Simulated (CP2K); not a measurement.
# C2H5BO (SMILES CBC=O) at PM6

Aim: the vertical singlet–triplet gap of C2H5BO at PM6, from 2 runs. 

The calculation is run with CP2K 2026.2.

1 further run of the same task is left out (set aside as unsound or not needed).

**1. The structure to begin with**

C2H5BO has 9 atoms, charge 0, and is taken as a singlet. As SMILES, `CBC=O`. The shape is that of a GFN2-xTB optimisation. This is one conformer, not always the lowest.

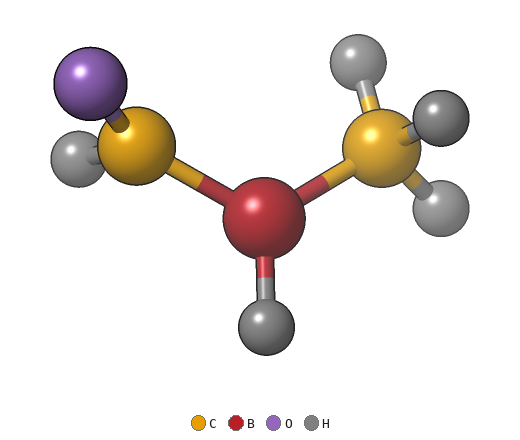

Viewed from a chosen angle; carbon amber, boron red, oxygen purple, hydrogen grey.

**2. The energy at PM6**

Input file molecule.xyz:

```xyz
9

C     -0.614550     0.707050    -0.778010
B      0.287560    -0.476660    -0.288820
C      0.673160    -0.591390     1.216340
O      1.576870    -0.178200     1.899820
H     -1.287980     0.438310    -1.588740
H     -1.189140     1.187760     0.009380
H      0.056800     1.470320    -1.177850
H      0.618940    -1.335790    -1.009800
H     -0.121670    -1.221390     1.717700
```

Input file calc.inp:

```
&GLOBAL
    PROJECT_NAME calc
    RUN_TYPE ENERGY
    PRINT_LEVEL MEDIUM
&END GLOBAL

&FORCE_EVAL
    METHOD Quickstep
    &DFT
        &QS
            METHOD PM6
            EPS_DEFAULT 1.0E-10
            &SE
                &COULOMB
                    CUTOFF [angstrom] 50
                    RC_RANGE [angstrom] 0
                &END COULOMB
                &EXCHANGE
                    CUTOFF [angstrom] 50
                    RC_RANGE [angstrom] 0
                &END EXCHANGE
            &END SE
        &END QS
        &POISSON
            PERIODIC NONE
            POISSON_SOLVER ANALYTIC
        &END POISSON
        &SCF
            SCF_GUESS ATOMIC
            EPS_SCF 1.0E-07
            MAX_SCF 30
            &OT
                MINIMIZER DIIS
                PRECONDITIONER FULL_SINGLE_INVERSE
            &END OT
            &OUTER_SCF
                EPS_SCF 1.0E-07
                MAX_SCF 5
            &END OUTER_SCF
        &END SCF
        &PRINT
            &MOMENTS
                PERIODIC F
                REFERENCE COM
                MAX_MOMENT 1
            &END MOMENTS
            &MO_CUBES
                NLUMO 1
                NHOMO -1
                WRITE_CUBE F
            &END MO_CUBES
            &HIRSHFELD OFF
            &END HIRSHFELD
        &END PRINT
    &END DFT
    &SUBSYS
        &CELL
            ABC 10.9 10.8 11.5
            PERIODIC NONE
        &END CELL
        &TOPOLOGY
            COORD_FILE_NAME molecule.xyz
            COORD_FILE_FORMAT XYZ
            &CENTER_COORDINATES
            &END CENTER_COORDINATES
        &END TOPOLOGY
    &END SUBSYS
&END FORCE_EVAL
```

On the command line:

```console
$ OMP_NUM_THREADS=1 cp2k.psmp -i calc.inp -o calc.out
```

What it wrote:

```text
CP2K| version string:                                       CP2K version 2026.2
[...]
 GLOBAL| Method name                                                        CP2K
[...]
 GLOBAL| Run type                                                         ENERGY
[...]
                             - Atoms:                                          9
[...]
                             - Spherical basis functions:                     21
[...]
 Number of electrons:                                                         22
[...]
     1 OT DIIS     0.80E-01    0.0     0.34905606       -19.9360425271 -1.99E+01
[...]
    18 OT DIIS     0.80E-01    0.0     0.00000009       -24.2120056202 -1.22E-12
  *** SCF run converged in    18 steps ***
  Core-core repulsion energy [eV]:                           1204.21895438933234
  Core Hamiltonian energy [eV]:                             -1062.68567735099009
  Two-electron integral energy [eV]:                        -1600.75091181367839
  Electronic energy [eV]:                                   -1863.06113325782917
  Total energy [eV]:                                         -658.84217886849694
  Atomic reference energy [eV]:                               657.88684723186145
  Heat of formation [kcal/mol]:                               -22.03047264742895
[...]
 SE_DIPOLE| Moment [Debye]          2.36090554       0.43788838       2.04836543
 SE_DIPOLE| Derivative [a.u.]       0.00000000       0.00000000       0.00000000
 *** WARNING in qs_scf_post_se.F:140 :: Printing of MO cube files not ***
 *** implemented for Semi-Empirical method.                           ***
 ENERGY| Total FORCE_EVAL ( QS ) energy [hartree]            -24.212005620205012
[...]
```

It took 1.2 s on 1 thread of Intel Xeon 6975P-C (Granite Rapids), shared host; peak memory 0.19 GiB.

**3. The triplet**

molecule.xyz is that of step 2.

Input file job.inp:

```
&GLOBAL
    PROJECT job
    RUN_TYPE ENERGY
    PRINT_LEVEL MEDIUM
&END GLOBAL

&FORCE_EVAL
    METHOD QS
    &DFT
        CHARGE 0
        MULTIPLICITY 3
        LSD T
        &QS
            METHOD PM6
            EPS_DEFAULT 1.0E-10
            &SE
                &COULOMB
                    CUTOFF [angstrom] 50
                    RC_RANGE [angstrom] 0
                &END COULOMB
                &EXCHANGE
                    CUTOFF [angstrom] 50
                    RC_RANGE [angstrom] 0
                &END EXCHANGE
            &END SE
        &END QS
        &POISSON
            PERIODIC NONE
            POISSON_SOLVER ANALYTIC
        &END POISSON
        ! self-consistent field
        &SCF
            SCF_GUESS ATOMIC
            EPS_SCF 1.0E-07
            MAX_SCF 100
            &DIAGONALIZATION
                ALGORITHM STANDARD
            &END DIAGONALIZATION
            &MIXING
                METHOD DIRECT_P_MIXING
                ALPHA 0.4
            &END MIXING
        &END SCF
        ! extra output
        &PRINT
            &MOMENTS
                PERIODIC F
                REFERENCE COM
                MAX_MOMENT 1
            &END MOMENTS
            &MO ON
                ENERGIES T
                OCCUPATION_NUMBERS T
                NDIGITS 6
                &EACH
                    QS_SCF 0
                &END EACH
                ADD_LAST NUMERIC
            &END MO
            &HIRSHFELD OFF
            &END HIRSHFELD
        &END PRINT
    &END DFT
    &SUBSYS
        ! box in angstrom
        &CELL
            ABC [angstrom] 10.9 10.8 11.5
            PERIODIC NONE
        &END CELL
        &TOPOLOGY
            COORD_FILE_NAME molecule.xyz
            COORD_FILE_FORMAT XYZ
            &CENTER_COORDINATES
            &END CENTER_COORDINATES
        &END TOPOLOGY
    &END SUBSYS
&END FORCE_EVAL
```

On the command line:

```console
$ OMP_NUM_THREADS=1 cp2k.psmp -i job.inp -o job.out
```

What it wrote:

```text
CP2K| version string:                                       CP2K version 2026.2
[...]
 GLOBAL| Method name                                                        CP2K
[...]
 GLOBAL| Run type                                                         ENERGY
[...]
                             - Atoms:                                          9
[...]
                             - Spherical basis functions:                     21
[...]
 Number of electrons:                                                         12
[...]
     1 P_Mix/Diag. 0.40E+00    0.0     0.32645273       -18.4140576531 -1.84E+01
[...]
    27 DIIS/Diag.  0.96E-07    0.0     0.00000006       -24.1544174442 -2.88E-13
  *** SCF run converged in    27 steps ***
  Core-core repulsion energy [eV]:                           1204.21895438933234
  Core Hamiltonian energy [eV]:                             -1058.97375529277178
  Two-electron integral energy [eV]:                        -1605.04064800270703
  Electronic energy [eV]:                                   -1861.49407929412541
  Total energy [eV]:                                         -657.27512490479307
  Atomic reference energy [eV]:                               657.88684723186145
  Heat of formation [kcal/mol]:                                14.10665310086888
[...]
 SE_DIPOLE| Moment [Debye]          1.64990783       0.19453199       1.34177692
 SE_DIPOLE| Derivative [a.u.]       0.00000000       0.00000000       0.00000000
 ENERGY| Total FORCE_EVAL ( QS ) energy [hartree]            -24.154417444169404
[...]
```

It took 0.9 s on 1 thread of Intel Xeon 6975P-C (Granite Rapids), shared host; peak memory 0.19 GiB.

**4. Results**

At PM6:

| quantity | value |
| --- | --- |
| singlet: total energy | -24.21201 Eh |
| singlet: dipole moment | 3.16 D |
| singlet: heat of formation | -22.0 kcal/mol |
| triplet: total energy | -24.15442 Eh |
| triplet: dipole moment | 2.14 D |
| triplet: HOMO energy (highest over α and β) | -7.72 eV |
| triplet: heat of formation | 14.1 kcal/mol |
| vertical energy of the triplet above the singlet | 1.567 eV |

What this shows: At this shape the triplet lies 1.57 eV (151 kJ/mol) above the singlet.
